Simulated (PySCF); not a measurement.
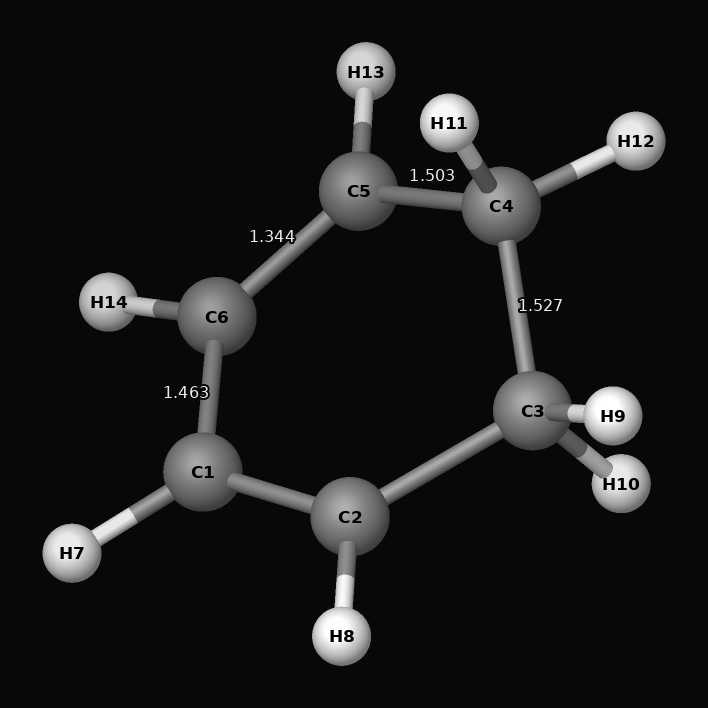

Bond lengths are marked in Å; every bond is drawn as one stick. The computed structure is the end point of a PBE0-D3(BJ)/def2-SVP optimisation. No frequency run is at hand to confirm it as a minimum.

Which of the marked bonds are single, double, triple or aromatic?

Answer. C1–C6 single; C3–C4 single; C4–C5 single; C5–C6 double.

Write the SMILES.

Answer. C1=CCCC=C1

Timing: the PBE0-D3(BJ)/def2-SVP geometry optimisation behind this (14 atoms in its input) needed 58 s (wall time) on one thread (processor not recorded).
